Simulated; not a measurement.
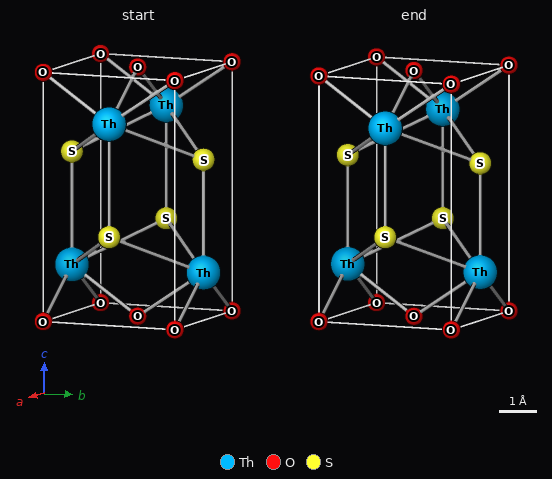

The structure of solid ThSO (built on the PbFCl type) (coarse preliminary run) before (left) and after (right) a relaxation, at one scale.

The picture is a ball-and-stick view of the cell of the calculation, seen slightly off an axis.

Case: volume 18.416 Å^3/atom.

Computed with an electronic-structure code, DFT PBEsol, scalar-relativistic, plane waves, PAW.

Input
```yaml
crystal:
  lattice:
    - [3.9784413886, 0.0, 0.0]
    - [0.0, 3.9784413886, 0.0]
    - [0.0, 0.0, 6.9811924955]
  atoms:
    - { symbol: Th, position: [0.5, 0.0, 0.1913765262] }
    - { symbol: Th, position: [0.0, 0.5, 0.8086234738] }
    - { symbol: O, position: [0.0, 0.0, 0.0] }
    - { symbol: O, position: [0.5, 0.5, 0.0] }
    - { symbol: S, position: [0.5, 0.0, 0.6453051978] }
    - { symbol: S, position: [0.0, 0.5, 0.3546948022] }
basis:
  ecutwfc: 420
  ecutrho_ratio: 4
kpoints:
  mp_grid: { grid: [6, 6, 4] }
hamiltonian:
  xc: pbesol
scf:
  occupations: { method: gaussian, width: 0.05 }
output:
  forces: true
  stress: true
  eigenvalues: true
relax:
  f_tol: 0.04
  max_steps: 40
  cell: { stress_tol: 0.4, fix: [volume] }
```

Launched with:
```bash
dft run input.yaml --threads 4 --pin off --max-ram 8192MiB --backend cpu --events-out ev --progress --plain --runs-dir out
```

> Summarise the run.

Over 3 accepted moves (5 points after the start) the energy falls by 4.5 meV per atom. The largest force component goes from 0.53 to 0.0092 eV/Å. The pressure goes from −6.45 to −7.94 GPa. The line search rejected the trial step at point 1 of the run. At 1 point the geometry stayed and the basis and grid were re-selected for the new cell (energy shift of less than 0.05 meV per atom at most each time). The largest moves relative to the cell, 0.037 Å, are those of S5 and S6. S5 goes along −c. By element the largest moves are S 0.037 Å, Th 0.033 Å. O stays in place. The drawn cell changes at constant volume: a = b 3.978 → 4.006 Å (+0.7 %), c 6.981 → 6.887 Å (−1.4 %). Near-neighbour distances that change, for instance: Th1–S5 3.169 → 3.056 Å, Th1–O3 2.396 → 2.416 Å, Th1–S5 (another image) 3.812 → 3.831 Å, Th1–S6 3.035 → 3.049 Å. The space group stays P4/nmm (No. 129). Cost: 12 s on 4 threads of Arm Neoverse V1, on a shared host, peak memory 0.49 GiB.
